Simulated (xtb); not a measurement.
C3H4CuFN2: frequency calculation (part 1 of 2)

- system: C3H4CuFN2 (Cu(IH)F)
- method: GFN1-xTB (xtb 6.7.1)

The geometry was optimised with GFN1-xTB.

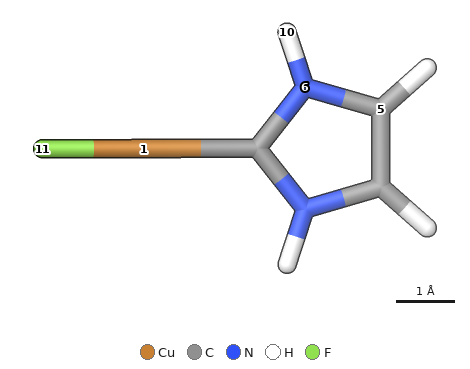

Fig. 1: The structure as given in the input (stick view, seen on its broad side; atoms are numbered from 1 in the order of the input). Sticks mark near contacts. Bond lengths as drawn: Cu–F 1.76 Å, C–C 1.35 Å, C–Cu 1.98 Å, C–H 1.08 Å, C–N 1.35 to 1.37 Å and H–N 1.01 Å.

**Input (coord)**
```
$coord
     -0.006897500355      0.013568233575     -4.973948132627  cu
     -0.001833034341      0.004421959132     -1.240302844637  c
     -1.561801950219      1.244498036634      0.342701832701  n
     -0.995942359462      0.788922862509      2.829600309970  c
      1.003803620140     -0.804532000298      2.821965816426  c
      1.562614532453     -1.245102748993      0.330796558116  n
     -2.976413132592      2.372853505648     -0.247724197677  h
     -2.047026927240      1.623539302711      4.357047039243  h
      2.059196763482     -1.648389201250      4.341362312409  h
      2.975562755836     -2.369829943848     -0.270476500218  h
     -0.011262767703      0.020068891444     -8.291041090967  f
$end
```

**File xtb.inp**
```
$symmetry
   desy=0.001
$end
```

Machine: 1 thread of Intel Xeon @ 2.70GHz, 189 GiB of memory available, shared host.

Run as:
```bash
xtb --gfn 1 --input xtb.inp --hess --parallel 1 -- coord | tee out.txt
```

**The program's output**
```
* xtb version 6.7.1
   ID    Z sym.   atoms
    1   29 cu     1
    2    6 c      2, 4, 5
    3    7 n      3, 6
    4    1 h      7-10
    5    9 f      11

           -------------------------------------------------
          |                Calculation Setup                |
           -------------------------------------------------

          program call               : xtb --gfn 1 --input xtb.inp --hess --parallel 1 -- coord
          coordinate file            : coord
          omp threads                :                     1

           -------------------------------------------------
          |                 G F N 1 - x T B                 |
           -------------------------------------------------

      * Hamiltonian:
        H0-scaling (s, p, d)           1.850000    2.250000    2.000000
        zeta-weighting                 0.000000
      * Dispersion:
        s8                             2.400000
        a1                             0.630000
        a2                             5.000000
        s9                             0.000000
      * Repulsion:
        kExp                           1.500000
        rExp                           1.000000
      * Coulomb:
        alpha                          2.000000
        third order                    atomic
        anisotropic                    false
      * Halogen bond correction:
        rad-scale                      1.300000
        damping                        0.440000

          ...................................................
          :                      SETUP                      :
          :.................................................:
          :  # basis functions                  42          :
          :  # atomic orbitals                  41          :
          :  # shells                           23          :
          :  # electrons                        44          :
          :  # halogen bonds                     0          :
          :  max. iterations                   250          :
          :  Hamiltonian                  GFN1-xTB          :
          :  restarted?                      false          :
          :  GBSA solvation                  false          :
          :  PC potential                    false          :
          :  electronic temp.          300.0000000     K    :
          :  accuracy                    1.0000000          :
          :  -> integral cutoff          0.2500000E+02      :
          :  -> integral neglect         0.1000000E-07      :
          :  -> SCF convergence          0.1000000E-05 Eh   :
          :  -> wf. convergence          0.2000000E-04 e    :
          :  Broyden damping             0.4000000          :
          :  net charge                          0          :
          :  unpaired electrons                  0          :
          ...................................................

 iter      E             dE          RMSdq      gap      omega  full diag
   1    -24.6615006 -0.246615E+02  0.968E+00    4.61       0.0  T
   2    -24.7277216 -0.662210E-01  0.580E+00    2.89       1.0  T
   3    -24.7279712 -0.249627E-03  0.710E-01    2.04       1.0  T
   4    -24.7297277 -0.175643E-02  0.680E-02    2.33       1.0  T
   5    -24.7297501 -0.224216E-04  0.229E-02    2.36       1.3  T
   6    -24.7297520 -0.191014E-05  0.796E-03    2.37       3.8  T
   7    -24.7297522 -0.235747E-06  0.160E-03    2.37      18.9  T
   8    -24.7297522 -0.691505E-08  0.378E-04    2.37      79.8  T
   9    -24.7297522 -0.109235E-09  0.912E-05    2.37     330.7  T
  10    -24.7297522 -0.161613E-10  0.410E-05    2.37     736.1  T

   *** convergence criteria satisfied after 10 iterations ***

         #    Occupation            Energy/Eh            Energy/eV
      -------------------------------------------------------------
         1        2.0000           -0.8448512             -22.9896
       ...           ...                  ...                  ...
        16        2.0000           -0.4201466             -11.4328
        17        2.0000           -0.4201016             -11.4315
        18        2.0000           -0.3884737             -10.5709
        19        2.0000           -0.3884733             -10.5709
        20        2.0000           -0.3806694             -10.3585
        21        2.0000           -0.3799758             -10.3397
        22        2.0000           -0.3658514              -9.9553 (HOMO)
        23                         -0.2786052              -7.5812 (LUMO)
        24                         -0.2579331              -7.0187
        25                         -0.1707488              -4.6463
        26                         -0.1420910              -3.8665
        27                         -0.1359884              -3.7004
       ...                                ...                  ...
        41                          0.6425023              17.4834
      -------------------------------------------------------------
                  HL-Gap            0.0872462 Eh            2.3741 eV
             Fermi-level           -0.3222283 Eh           -8.7683 eV

 SCC (total)                   0 d,  0 h,  0 min,  0.018 sec
 SCC setup                      ...        0 min,  0.000 sec (  0.703%)
 Dispersion                     ...        0 min,  0.000 sec (  0.316%)
 classical contributions        ...        0 min,  0.000 sec (  0.125%)
 integral evaluation            ...        0 min,  0.005 sec ( 25.859%)
 iterations                     ...        0 min,  0.005 sec ( 27.291%)
 molecular gradient             ...        0 min,  0.008 sec ( 43.767%)
 printout                       ...        0 min,  0.000 sec (  1.839%)

         :::::::::::::::::::::::::::::::::::::::::::::::::::::
         ::                     SUMMARY                     ::
         :::::::::::::::::::::::::::::::::::::::::::::::::::::
         :: total energy             -24.528490566513 Eh    ::
         :: gradient norm              0.000032754045 Eh/a0 ::
         :: HOMO-LUMO gap              2.374089460150 eV    ::
         ::.................................................::
         :: SCC energy               -24.729752248985 Eh    ::
         :: -> electrostatic           0.072629490112 Eh    ::
         :: repulsion energy           0.205402085968 Eh    ::
         :: dispersion energy         -0.004140403496 Eh    ::
         :: halogen bond corr.         0.000000000000 Eh    ::
         :: add. restraining           0.000000000000 Eh    ::
         :: total charge               0.000000000000 e     ::
         :::::::::::::::::::::::::::::::::::::::::::::::::::::

           -------------------------------------------------
          |                Numerical Hessian                |
           -------------------------------------------------
step length          :   0.00500
SCC accuracy         :   0.30000
Hessian scale factor :   1.00000
frozen atoms in %    :   0.00000    0
RMS gradient         :   0.00003
estimated CPU  time      0.01 min

writing file <hessian>.

 projected vibrational frequencies (cm⁻¹)
eigval :       -0.00    -0.00    -0.00     0.00     0.00     0.00
eigval :       54.03    55.19   144.55   145.02   227.46   547.29
eigval :      565.02   578.50   654.72   664.00   751.65   760.29
eigval :      872.27   888.59  1038.56  1073.78  1103.07  1182.36
eigval :     1205.26  1331.92  1343.76  1434.64  1570.00  3183.40
eigval :     3200.61  3536.12  3538.15
           -------------------------------------------------
          |                Property Printout                |
           -------------------------------------------------

    * Orbital Energies and Occupations

         #    Occupation            Energy/Eh            Energy/eV
      -------------------------------------------------------------
         1        2.0000           -0.8448508             -22.9896
       ...           ...                  ...                  ...
        10        2.0000           -0.5670905             -15.4313
        11        2.0000           -0.5584335             -15.1957
        12        2.0000           -0.5023509             -13.6697
        13        2.0000           -0.4755111             -12.9393
        14        2.0000           -0.4599618             -12.5162
        15        2.0000           -0.4244672             -11.5503
        16        2.0000           -0.4201479             -11.4328
        17        2.0000           -0.4201029             -11.4316
        18        2.0000           -0.3884739             -10.5709
        19        2.0000           -0.3884735             -10.5709
        20        2.0000           -0.3806698             -10.3586
        21        2.0000           -0.3799762             -10.3397
        22        2.0000           -0.3658518              -9.9553 (HOMO)
        23                         -0.2786050              -7.5812 (LUMO)
        24                         -0.2579326              -7.0187
        25                         -0.1707487              -4.6463
        26                         -0.1420906              -3.8665
        27                         -0.1359879              -3.7004
        28                         -0.1357369              -3.6936
        29                         -0.0846252              -2.3028
        30                         -0.0787308              -2.1424
        31                         -0.0734362              -1.9983
        32                          0.0988912               2.6910
        33                          0.1518361               4.1317
       ...                                ...                  ...
        41                          0.6425028              17.4834
      -------------------------------------------------------------
                  HL-Gap            0.0872468 Eh            2.3741 eV
             Fermi-level           -0.3222284 Eh           -8.7683 eV

  Mulliken/CM5 charges         n(s)   n(p)   n(d)
     1cu    0.09536  0.22843   0.558  0.517  9.830
     2c     0.09445  0.18899   1.187  2.718  0.000
     3n    -0.21200 -0.56945   1.428  3.784  0.000
     4c     0.05905  0.08106   1.016  2.925  0.000
     5c     0.05905  0.08107   1.016  2.925  0.000
     6n    -0.21199 -0.56945   1.428  3.784  0.000
     7h     0.23956  0.43381   0.760  0.000  0.000
     8h     0.04947  0.11378   0.951  0.000  0.000
     9h     0.04947  0.11378   0.951  0.000  0.000
    10h     0.23956  0.43381   0.760  0.000  0.000
    11f    -0.46197 -0.53582   1.808  5.654  0.000

Wiberg/Mayer (AO) data.
largest (>0.10) Wiberg bond orders for each atom
```
